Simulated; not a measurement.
## Li on Al(110): change of the work function

Wanted: Δφ(θ) for Li/Al(110), starting from the top site.

Main program and level: unnamed code; plane-wave DFT, PBE, built-in PAW.

## (1) Set-up

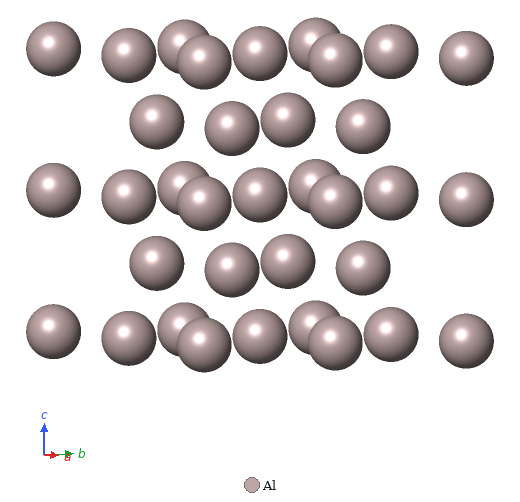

The cell as given, from the side, with the c axis up (aluminium light grey). 2×2×1 cells are drawn. Some periodic images of atoms are drawn too.

The cell holds 5 atoms: 5 Al. Cell: a = 4.050 Å, b = 2.864 Å, c = 23.728 Å, α = 90.0°, β = 90.0°, γ = 90.0°. Vacuum lies along c.

Structure file:

```cif
data_structure
_symmetry_space_group_name_H-M 'P 1'
_symmetry_Int_Tables_number 1
_cell_length_a 4.0500
_cell_length_b 2.8638
_cell_length_c 23.7276
_cell_angle_alpha 90.000
_cell_angle_beta 90.000
_cell_angle_gamma 90.000
_cell_volume 275.20
loop_
_atom_site_label
_atom_site_type_symbol
_atom_site_fract_x
_atom_site_fract_y
_atom_site_fract_z
_atom_site_occupancy
Al1 Al 0.00000 0.00000 0.37931 1
Al2 Al 0.50000 0.50000 0.43965 1
Al3 Al 0.00000 0.00000 0.50000 1
Al4 Al 0.50000 0.50000 0.56035 1
Al5 Al 0.00000 0.00000 0.62069 1
```

## (2) The clean slab

The bare slab comes first, as the zero from which every change is counted. The two lowest layers are held at bulk places and the upper ones relax. The dipole correction removes the false field that a one-sided slab makes across the periodic vacuum, so each face gets a flat vacuum level of its own.

File input.yaml:

```yaml
crystal:
  lattice:
    - [4.05, 0.0, 0.0]
    - [0.0, 2.8637824638, 0.0]
    - [0.0, 0.0, 23.7275649276]
  atoms:
    - { symbol: Al, position: [0.0, 0.0, 0.3793056737] }
    - { symbol: Al, position: [0.5, 0.5, 0.4396528368] }
    - { symbol: Al, position: [0.0, 0.0, 0.5] }
    - { symbol: Al, position: [0.5, 0.5, 0.5603471632] }
    - { symbol: Al, position: [0.0, 0.0, 0.6206943263] }
kpoints:
  mp_grid: { grid: [8, 10, 1] }
hamiltonian:
  xc: pbe
scf:
  occupations: { method: fermi_dirac, width: 0.1 }
  convergence: { dr2_threshold: 1.0e-08 }
efield:
  axis: 3
  dipole_correction: true
  ramp_position: 0.97
  ramp_width: 0.06
relax:
  f_tol: 0.02
  max_steps: 60
  constraints: [{ sites: [0, 1] }]
output:
  write_potential: true
  write_density: true
  volumetric_format: npy
```

Started as:

```sh
> dft run input.yaml --threads 4 --pin off --max-ram 6144MiB --backend cpu --events-out ev --progress --plain --runs-dir out
```

Numbers of over 12 decimals in the logs are rounded to 6 here.

What it wrote:

```text
Engine: dft, x86_64-unknown-linux-gnu
Pseudopotentials: kind: paw
Pseudopotential: Al, paw, valence charge 3, recommended cutoff 420 eV (normal), Al.paw
Functional definition: PBE
  parameter kappa = 0.804
  parameter beta = 0.066725
  exchange = pbe_x(kappa = kappa, mu = beta*pi^2/3)
  correlation = pbe_c(beta = beta)
Crystal: 5 atoms, lattice volume = 275.200 Å³
Basis set: ecut = 420 eV, 5383 PW (Γ), exchange–correlation on 60×40×320 points (8 copies of the dense FFT grid, shifted against one another)
Bands: 13, of which v1, the nominal top of the filled ones, is band 8 counted from 1 (7 counted from 0)
Symmetry: 4 space group operations
k-points: 30 of 80
Non-local potential: Al, projectors of the file, l = 0: 2, l = 1: 2, l = 2: 1
PAW form: soft (Blöchl's): semilocal exchange-correlation on the pseudo side does not see the compensation charge
PAW one-centre angular grid: Al, 110 points (default); XC on 64 Gauss nodes
Initial density: superposition of atomic densities (neutral atoms: chi_scale 0, normalization atom), corrected by the library's trained network
Initial wavefunctions: pseudopotential atomic-orbital guess
Functional: x = pbe(κ = 0.804, μ = 0.219515), c = pbe(β = 0.066725)
SCF iter   1: F=—  HF=-2686.120360 eV  |F-HF|=—  |Δ(HF+E_count)|=         —  Δρ=1.03e-3  dr2=5.06e-3  ethr=1.77e-3  p=0.000 e·Å  D=2.69e-14 V/Å  ΔV_dip=-0.00 eV  dr2_dipole=8.82e-11  V_vac-E_F(+/−)=3.92/3.92 eV  ⟨swp⟩=8.9  Hψ=3210  notcnv=0
efield: sawtooth ramp at fractional position 0.9700 (set: `efield.ramp_position`, or a place that a band, a saddle search or an elastic batch's reference lends), width 0.0600; the density the first Hamiltonian is built on has a dipole p = 0.000 e·Å; the dipole correction subtracts the counter field D = 2.69e-14 V/Å, which shifts the + side's vacuum level by -0.00 eV against the − side's; the planar-averaged density in the ramp window peaks in size at 5.3e-6 e/Å³
preconditioner: auto → LDOS  [metal: Δε(μ)=0.036 eV  Ē_g=6.210 eV  σ=0.100 eV  W_gap=0.09  n_scr=22 (ndim 8)  ℏωp=8.7 eV  f_vac=0.557  D(μ)=2.53/eV (n_scr^D=8)  β→1.0]
SCF iter   2: F=—  HF=-2686.120757 eV  |F-HF|=—  |Δ(HF+E_count)|=   3.97e-4  Δρ=2.65e-4  dr2=3.50e-4  ethr=3.37e-5  p=0.000 e·Å  D=1.17e-5 V/Å  ΔV_dip=-0.00 eV  dr2_dipole=5.43e-12  V_vac-E_F(+/−)=3.98/3.98 eV  ⟨swp⟩=2.4  Hψ=909  notcnv=0
SCF iter   3: F=—  HF=-2686.120884 eV  |F-HF|=—  |Δ(HF+E_count)|=   1.27e-4  Δρ=7.90e-5  dr2=3.11e-5  ethr=2.34e-6  p=0.000 e·Å  D=4.49e-6 V/Å  ΔV_dip=-0.00 eV  dr2_dipole=2.92e-11  V_vac-E_F(+/−)=3.99/3.99 eV  ⟨swp⟩=2.5  Hψ=681  notcnv=0
SCF iter   4: F=—  HF=-2686.120981 eV  |F-HF|=—  |Δ(HF+E_count)|=   9.70e-5  Δρ=2.01e-5  dr2=1.89e-6  ethr=2.07e-7  p=0.000 e·Å  D=7.18e-7 V/Å  ΔV_dip=-0.00 eV  dr2_dipole=1.00e-11  V_vac-E_F(+/−)=3.98/3.98 eV  ⟨swp⟩=2.6  Hψ=662  notcnv=0
SCF iter   5: F=—  HF=-2686.120991 eV  |F-HF|=—  |Δ(HF+E_count)|=   1.02e-5  Δρ=5.24e-6  dr2=1.43e-7  ethr=1.26e-8  p=0.000 e·Å  D=1.86e-7 V/Å  ΔV_dip=-0.00 eV  dr2_dipole=4.82e-13  V_vac-E_F(+/−)=3.99/3.99 eV  ⟨swp⟩=2.6  Hψ=642  notcnv=0
SCF iter   6: F=-2686.120991 eV  HF=-2686.120991 eV  |F-HF|=1.02e-8  |Δ(HF+E_count)|=   2.37e-7  Δρ=9.00e-7  dr2=5.63e-9  ethr=6.67e-11  p=-0.000 e·Å  D=-3.48e-8 V/Å  ΔV_dip=0.00 eV  dr2_dipole=1.25e-13  V_vac-E_F(+/−)=3.99/3.99 eV  ⟨swp⟩=7.9  Hψ=2834  notcnv=0
SCF 1 converged in 6 iterations: F = -2686.120991 eV  dr2 = 5.63e-9
  greatest PAW one-centre occupation: 0.484 electrons in one spin orbital (limit 2), on the Al atom at site 0 (counted from 0), in its partial waves of l = 0
relax step   1: F+E_penalty+E_count = -2686.12099146 eV  Δ(F+E_penalty+E_count) = +0.000e0 eV  max|allowed force component| = 2.224e-1 eV/Å  Δτ_max = 0.0000 Å  (6 SCF iters, accepted)
Initial density: handed on by an earlier stage of this run
Initial wavefunctions: those handed on with the density
iter 1 solved again at ethr=5.03e-5 eV; its pass at ethr=3.10e-3 eV (dr2=7.55e-3 eV) is discarded
SCF iter   1: F=—  HF=-2686.134088 eV  |F-HF|=—  |Δ(HF+E_count)|=         —  Δρ=1.00e-3  dr2=9.92e-3  ethr=5.03e-5  p=-0.000 e·Å  D=-3.73e-8 V/Å  ΔV_dip=0.00 eV  dr2_dipole=5.54e-5  V_vac-E_F(+/−)=4.01/4.01 eV  ⟨swp⟩=2.4  Hψ=2332  notcnv=0
efield: sawtooth ramp at fractional position 0.9700 (set: `efield.ramp_position`, or a place that a band, a saddle search or an elastic batch's reference lends), width 0.0600; the density the first Hamiltonian is built on has a dipole p = -0.000 e·Å; the dipole correction subtracts the counter field D = -3.73e-8 V/Å, which shifts the + side's vacuum level by +0.00 eV against the − side's; the planar-averaged density in the ramp window peaks in size at 6.0e-8 e/Å³
eigensolver tolerance schedule calibrated: the retry pair's looser diagonalisation under-reported the residual by θ = 0.24 (0.13/decade); ethr = c·dr2/N_el runs at the constant in force after the calibration composes with the one it found (an armed cap, an earlier calibration), c = 5.6e-2
preconditioner: auto → LDOS  [metal: Δε(μ)=0.046 eV  Ē_g=6.256 eV  σ=0.100 eV  W_gap=0.11  n_scr=22 (ndim 8)  ℏωp=8.7 eV  f_vac=0.561  D(μ)=2.44/eV (n_scr^D=8)  β→1.0]
SCF iter   2: F=—  HF=-2686.132290 eV  |F-HF|=—  |Δ(HF+E_count)|=   1.80e-3  Δρ=4.77e-4  dr2=1.52e-3  ethr=3.70e-5  p=0.001 e·Å  D=8.03e-4 V/Å  ΔV_dip=-0.02 eV  dr2_dipole=6.26e-6  V_vac-E_F(+/−)=3.97/3.99 eV  ⟨swp⟩=2.3  Hψ=659  notcnv=0
SCF iter   3: F=—  HF=-2686.132244 eV  |F-HF|=—  |Δ(HF+E_count)|=   4.57e-5  Δρ=9.00e-5  dr2=6.88e-5  ethr=5.68e-6  p=-0.000 e·Å  D=-2.07e-4 V/Å  ΔV_dip=0.00 eV  dr2_dipole=1.23e-6  V_vac-E_F(+/−)=4.00/3.99 eV  ⟨swp⟩=2.1  Hψ=647  notcnv=0
SCF iter   4: F=—  HF=-2686.132350 eV  |F-HF|=—  |Δ(HF+E_count)|=   1.06e-4  Δρ=1.97e-5  dr2=2.41e-6  ethr=2.57e-7  p=-0.000 e·Å  D=-1.62e-4 V/Å  ΔV_dip=0.00 eV  dr2_dipole=2.43e-7  V_vac-E_F(+/−)=4.00/3.99 eV  ⟨swp⟩=2.3  Hψ=665  notcnv=0
SCF iter   5: F=—  HF=-2686.132359 eV  |F-HF|=—  |Δ(HF+E_count)|=   8.92e-6  Δρ=4.74e-6  dr2=1.37e-7  ethr=8.97e-9  p=-0.000 e·Å  D=-2.08e-4 V/Å  ΔV_dip=0.00 eV  dr2_dipole=7.17e-9  V_vac-E_F(+/−)=4.00/3.99 eV  ⟨swp⟩=2.7  Hψ=690  notcnv=0
SCF iter   6: F=—  HF=-2686.132359 eV  |F-HF|=—  |Δ(HF+E_count)|=   8.37e-8  Δρ=1.46e-6  dr2=1.42e-8  ethr=3.73e-11  p=-0.000 e·Å  D=-2.13e-4 V/Å  ΔV_dip=0.01 eV  dr2_dipole=2.68e-10  V_vac-E_F(+/−)=4.00/3.99 eV  ⟨swp⟩=10.1  Hψ=2720  notcnv=0
SCF iter   7: F=-2686.132359 eV  HF=-2686.132359 eV  |F-HF|=2.96e-9  |Δ(HF+E_count)|=   3.92e-8  Δρ=2.75e-7  dr2=2.84e-10  ethr=3.73e-11  p=-0.000 e·Å  D=-2.15e-4 V/Å  ΔV_dip=0.01 eV  dr2_dipole=1.18e-11  V_vac-E_F(+/−)=4.00/3.99 eV  ⟨swp⟩=9.1  Hψ=2400  notcnv=0
SCF 2 converged in 7 iterations: F = -2686.132359 eV  dr2 = 2.84e-10
relax step   2: F+E_penalty+E_count = -2686.13235942 eV  Δ(F+E_penalty+E_count) = -1.137e-2 eV  max|allowed force component| = 5.198e-2 eV/Å  Δτ_max = 0.0966 Å  (7 SCF iters, accepted)
SCF iter   1: F=—  HF=-2686.132749 eV  |F-HF|=—  |Δ(HF+E_count)|=         —  Δρ=2.18e-4  dr2=6.63e-4  ethr=1.63e-5  p=-0.000 e·Å  D=-2.15e-4 V/Å  ΔV_dip=0.01 eV  dr2_dipole=6.07e-6  V_vac-E_F(+/−)=4.00/3.99 eV  ⟨swp⟩=2.0  Hψ=1260  notcnv=0
efield: sawtooth ramp at fractional position 0.9700 (set: `efield.ramp_position`, or a place that a band, a saddle search or an elastic batch's reference lends), width 0.0600; the density the first Hamiltonian is built on has a dipole p = -0.000 e·Å; the dipole correction subtracts the counter field D = -2.15e-4 V/Å, which shifts the + side's vacuum level by +0.01 eV against the − side's; the planar-averaged density in the ramp window peaks in size at 4.4e-8 e/Å³
preconditioner: auto → LDOS  [metal: Δε(μ)=0.042 eV  Ē_g=6.244 eV  σ=0.100 eV  W_gap=0.11  n_scr=22 (ndim 8)  ℏωp=8.7 eV  f_vac=0.559  D(μ)=2.43/eV (n_scr^D=8)  β→1.0]
SCF iter   2: F=—  HF=-2686.132604 eV  |F-HF|=—  |Δ(HF+E_count)|=   1.45e-4  Δρ=1.00e-4  dr2=6.41e-5  ethr=4.42e-6  p=-0.000 e·Å  D=-2.57e-4 V/Å  ΔV_dip=0.01 eV  dr2_dipole=5.03e-7  V_vac-E_F(+/−)=4.00/3.99 eV  ⟨swp⟩=2.6  Hψ=824  notcnv=0
SCF iter   3: F=—  HF=-2686.132730 eV  |F-HF|=—  |Δ(HF+E_count)|=   1.26e-4  Δρ=2.11e-5  dr2=5.35e-6  ethr=4.27e-7  p=-0.000 e·Å  D=-1.19e-4 V/Å  ΔV_dip=0.00 eV  dr2_dipole=4.51e-7  V_vac-E_F(+/−)=4.00/3.99 eV  ⟨swp⟩=2.4  Hψ=618  notcnv=0
SCF iter   4: F=—  HF=-2686.132737 eV  |F-HF|=—  |Δ(HF+E_count)|=   7.71e-6  Δρ=4.92e-6  dr2=2.79e-7  ethr=3.57e-8  p=-0.000 e·Å  D=-1.40e-4 V/Å  ΔV_dip=0.00 eV  dr2_dipole=3.34e-9  V_vac-E_F(+/−)=4.00/3.99 eV  ⟨swp⟩=2.3  Hψ=637  notcnv=0
SCF iter   5: F=-2686.132738 eV  HF=-2686.132738 eV  |F-HF|=1.76e-8  |Δ(HF+E_count)|=   7.77e-8  Δρ=1.23e-6  dr2=6.59e-9  ethr=6.67e-11  p=-0.000 e·Å  D=-1.19e-4 V/Å  ΔV_dip=0.00 eV  dr2_dipole=7.54e-12  V_vac-E_F(+/−)=3.99/3.99 eV  ⟨swp⟩=8.2  Hψ=2887  notcnv=0
SCF 3 converged in 5 iterations: F = -2686.132738 eV  dr2 = 6.59e-9
relax step   3: F+E_penalty+E_count = -2686.13273755 eV  Δ(F+E_penalty+E_count) = -3.781e-4 eV  max|allowed force component| = 1.131e-2 eV/Å  Δτ_max = 0.0135 Å  (5 SCF iters, accepted)
NSCF: frozen V_eff on 30 k-points
the band table was solved once a step of the walk had ended and its energy, with any forces and stress, was formed, with the checks that follow a solve (3651 applications of the Hamiltonian). They found nothing against the state; the energy, forces and stress were not computed again (output.eigenvalues in the input reference)
WARN: The output density's exchange-correlation potential varies sharply where the density is thin. Do not read a vacuum level from v_tot or v_xc, or from such a field of the output density. On a cell that repeats whose density bears no net charge and no dipole along the vacuum's axis use v_es (v_loc + v_h of the components); under efield.dipole_correction with no amplitude use v_es + v_field, which holds any externa [...]
SCF converged after 5 iterations
Free energy (F): -2686.132738 eV
Harris-Foulkes:  -2686.132738 eV  (|F-HF|=1.76e-8)
Internal energy: -2686.055265 eV  (E = F + TS)
E sigma→0 (E₀):  -2686.094001 eV
Entropy (-TS):   -0.077473 eV (-15.495 meV/atom)
Fermi energy:    -0.324241 eV
Dipole field:    D = -0.000116 V/Å  (p = -0.000176 e·Å, saw-weighted, corrected)
Work function:   Φ+ = 3.9949 eV   Φ− = 3.9922 eV
Levels:          The Fermi level and band energies are counted from a zero that moves with the ramp; work functions are not
--- Per-component energies (eV) ---
  E_band       = -67.037371
  E_kinetic    = 106.992727
  E_local      = -3316.049876  (includes V_loc(G=0)·N_el)
  E_nonlocal   = 52.541009
  E_hartree    = 1623.450361
  E_xc         = -194.584552
  E_vxc        = -139.262450  (∫ρ·V_xc dr)
  E_paw        = -2336.476095  (= ΣΔE_a)
  E_vpaw       = -18.159634  (= ΣTr[D̂ρ^β])
  E_aug_tail   = -0.000011  (compensation charges beyond the density's cutoff)
  E_efield     = 0.000000  (sawtooth field / dipole correction)
  E_vefield    = -0.000037  (∫n·V_field dr)
  E_ewald      = 1378.071171
  E_smearing   = -0.077473  (= −TS)
  E_closure    = 0.000000  (closes the sum)
  Σ components = -2686.132738   (vs F -2686.132738, Δ=0.00e0)
--- Forces (eV/Å), atoms counted from 1 ---
  atom   1  Al     0.00000000     0.00000000     0.17191760
  atom   2  Al     0.00000000     0.00000000    -0.17258222
  atom   3  Al     0.00000000     0.00000000     0.01131099
  atom   4  Al     0.00000000     0.00000000    -0.00776657
  atom   5  Al     0.00000000     0.00000000    -0.00286359
  max |Σ_I F_I| component: 1.62e-5 eV/Å
--- Band table (eV; the first three rows and the last of 30) ---
  k-point 0: bands = [... 4 lower, -2.8147, -1.4319, -1.2153, -1.0817, 0.3482, 1.3723, 1.7080, 3.0230, ... 1 higher]
  k-point 1: bands = [... 4 lower, -2.6498, -1.2646, -1.0505, -0.9199, 0.5134, 1.5375, 1.8516, 2.8769, ... 1 higher]
  k-point 2: bands = [... 4 lower, -2.1548, -0.8722, -0.5560, -0.4821, 0.4493, 0.9403, 1.7353, 2.0325, ... 1 higher]
  k-point 29: bands = [... 4 lower, -3.0322, -3.0114, -2.8411, -1.7330, -1.0960, -0.0187, 0.3412, 0.5050, ... 1 higher]
--- Relaxed structure (3 steps of the walk, 3 accepted, 0 SCFs on fresh bases) ---
  F+E_penalty+E_count = -2686.13273755 eV   max|allowed force component| = 1.131e-2 eV/Å
  atoms:
    - { symbol: Al, position: [0.0, 0.0, 0.3793056737] }
    - { symbol: Al, position: [0.5, 0.5, 0.4396528368] }
    - { symbol: Al, position: [0.0, 0.0, 0.498766] }
    - { symbol: Al, position: [0.5, 0.5, 0.560974] }
    - { symbol: Al, position: [0.0, 0.0, 0.616776] }
```

The job ended after 8.8 s (4 threads of Intel Xeon 6975P-C (Granite Rapids), shared host; peak memory 0.59 GiB; 26 s of CPU time).

Relaxation path:

| step | energy less that of the first step (eV) | largest force component (eV/Å) |
| --- | --- | --- |
| 1 | 0.0000 | 0.2224 |
| 2 | -0.0114 | 0.0520 |
| 3 | -0.0117 | 0.0113 |

Forces are held to the 4 operations that the run works with; a distortion that breaks them can't arise in this run.

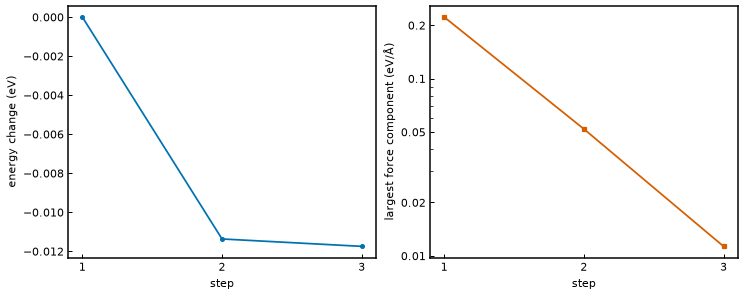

Energy and largest force along the relaxation.

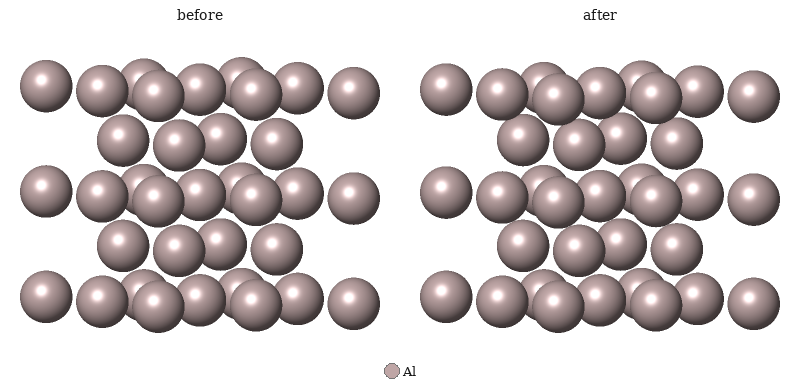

Before and after, at one scale.

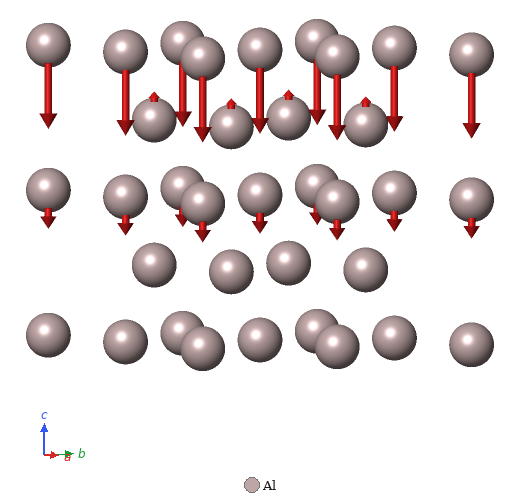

Displacements in the relaxation, exaggerated; the longest in the cell stands for 0.09 Å. 2×2×1 cells are drawn. Some periodic images of atoms are drawn too.

The atoms that moved most (Å):

| atom | dx | dy | dz | length |
| --- | --- | --- | --- | --- |
| Al5 | 0.000 | 0.000 | -0.093 | 0.093 |
| Al3 | 0.000 | 0.000 | -0.029 | 0.029 |
| Al4 | 0.000 | 0.000 | 0.015 | 0.015 |

The relaxed structure:

```xyz
5
Lattice="4.0500 0.0000 0.0000 0.0000 2.8638 0.0000 0.0000 0.0000 23.7276" Properties=species:S:1:pos:R:3
Al    0.0000    0.0000    9.0000
Al    2.0250    1.4319   10.4319
Al    0.0000    0.0000   11.8345
Al    2.0250    1.4319   13.3105
Al    0.0000    0.0000   14.6346
```

This step gave:

```
energy at zero smearing   : -2686.0940 eV
work function, upper face : 3.995 eV
dipole along the normal   : -1.76e-4 e·Å
```

Running mean over 1.432 Å of the planar mean; the ramp of the sawtooth is left out. Table of electron's electrostatic potential energy less the Fermi level by z:

| z (Å) | electron's electrostatic potential energy less the Fermi level (eV) |
| --- | --- |
| 4 | 3.99 |
| 6 | 3.95 |
| 8 | 0.664 |
| 10 | -4.67 |
| 12 | -4.64 |
| 14 | -4.99 |
| 16 | 2.24 |
| 18 | 3.98 |
| 20 | 3.99 |

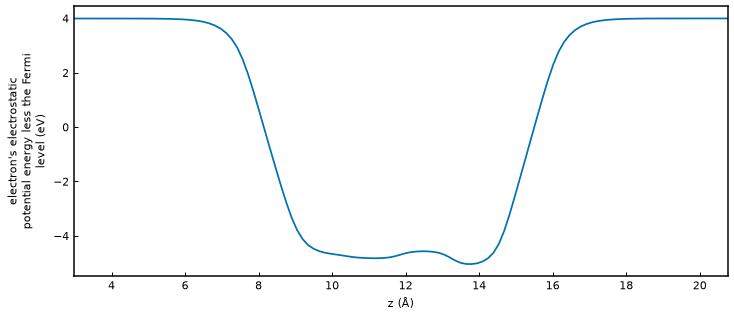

Electron's electrostatic potential energy less the Fermi level, plotted against z.

The relaxation took 3 steps and lowered the energy by 0.012 eV; the largest force on the free atoms ends at 0.011 eV/Å.

The work function of the upper face is 3.99 eV.

(Part 1 of 5 ends here.)

[Logs are printed without paths, hosts, clocks, repeated set-up lines and the standing remarks that a program may print on its own settings, such as how far it seeks lower states.]

[Hosts, paths, dates, database ids (printed as entryN), source tags and the programs' standing remarks are cut or masked in the printed files.]

[Maps of the electrostatic potential energy from the program leave out the sawtooth potential of an applied field or a dipole correction, so their vacuum need not be flat; planar profiles and work functions include it.]
